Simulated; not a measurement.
**C2H5NSi: density, localisation and related maps**

```yaml
atoms:
  - { symbol: C, position_ang: [-0.9880, 1.3370, -0.9906] }
  - { symbol: C, position_ang: [0.1072, 0.7123, -0.4991] }
  - { symbol: N, position_ang: [-0.1989, -0.4235, 0.2854] }
  - { symbol: Si, position_ang: [0.6540, -1.5638, 1.1280] }
  - { symbol: H, position_ang: [-0.6960, 2.2134, -1.5918] }
  - { symbol: H, position_ang: [-1.2305, -0.4548, 0.2572] }
  - { symbol: H, position_ang: [1.1830, 0.8978, -0.5773] }
  - { symbol: H, position_ang: [2.1187, -1.5134, 1.1648] }
  - { symbol: H, position_ang: [-0.1147, -2.6014, 1.8215] }
```

All numbers below come from an electronic-structure code, RKS CAM-B3LYP/6-31G*.

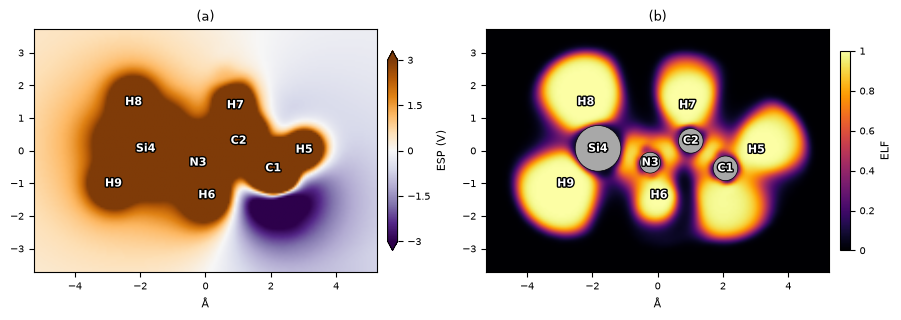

Figure 1. (a) electrostatic potential; (b) electron localisation function on the molecular plane. Grey discs cover the atomic cores in the ELF map.

> Interpret the plot.

Atoms in the plane: C, N, Si and H.
C–C (1.35 Å): the ELF peaks at about 0.95 between the atoms, as expected for localised, covalent bonding.
C–N (1.41 Å): the ELF peaks at about 0.90 between the atoms (localised, covalent bonding).
Si–N (1.65 Å): the ELF peaks at about 0.90 between the atoms (a shared but strongly polarised pair).
N–H (1.03 Å): the ELF climbs to about 1 towards the hydrogen, as it does in any bond to H (a covalent bond by its length).
C–H (1.09 Å): the ELF climbs to about 1 towards the hydrogen (a covalent bond by its length).
The ELF also peaks beside C1, away from the bonds: lone-pair regions.
In this plane, outside the dense part of the molecule, the potential is most negative (−4.5 V) near C1.

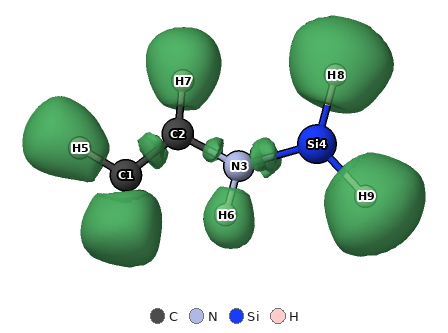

Figure 2. Isosurface of the electron localisation function at 0.85 (green), seen across its widest extent. Only the valence region is drawn (cores and ρ < 0.01 e/Å³ removed).

> Where are the electrons localised?

The surface consists of one region between bonded C–C atoms (shared pairs), one region between bonded C–N atoms (shared pairs), one region between bonded N–Si atoms (shared pairs), five regions around hydrogen nuclei and one lobe on C, pointing away from the bonds (lone pairs).

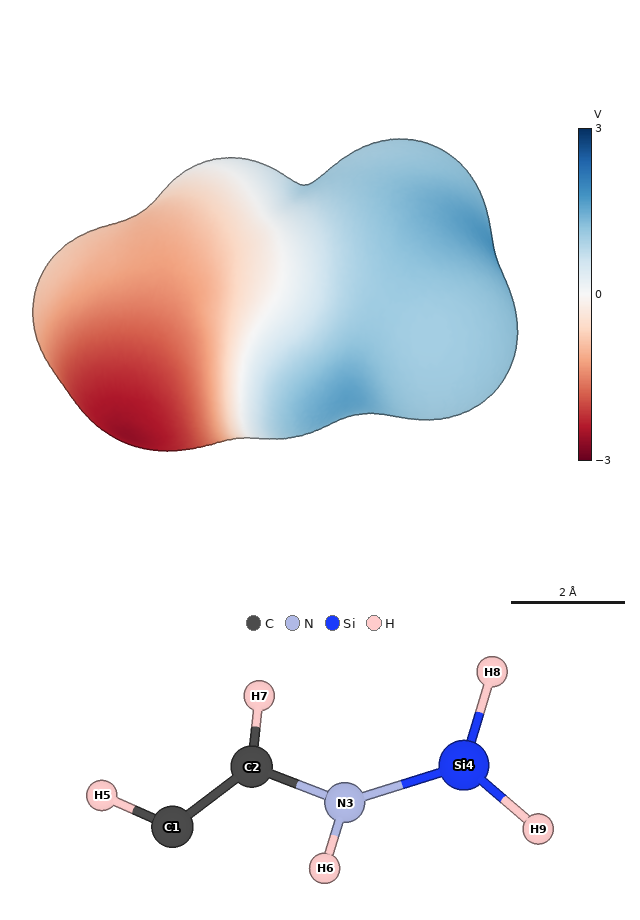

Figure 3. The electrostatic potential painted on the density surface at 0.001 e/bohr³, seen at a tilt; the colour scale runs from red (negative) to blue (positive). The bare structure is drawn below in the same view.

> Where is the surface potential most negative and most positive?

The most negative region (about −2.5 V) lies over C1, the most positive (about +1.7 V) over Si4.

Time and hardware: the CAM-B3LYP/6-31G* relaxation behind this (9 atoms in its input) took 17 s on 2 threads of Arm Neoverse V1, with a peak memory of 0.15 GiB. Command: `dft run input.yaml --threads 2 --pin off --max-ram 3072MiB --backend cpu --events-out ev --progress --plain --runs-dir out`. The host was shared, and the program was a development build.
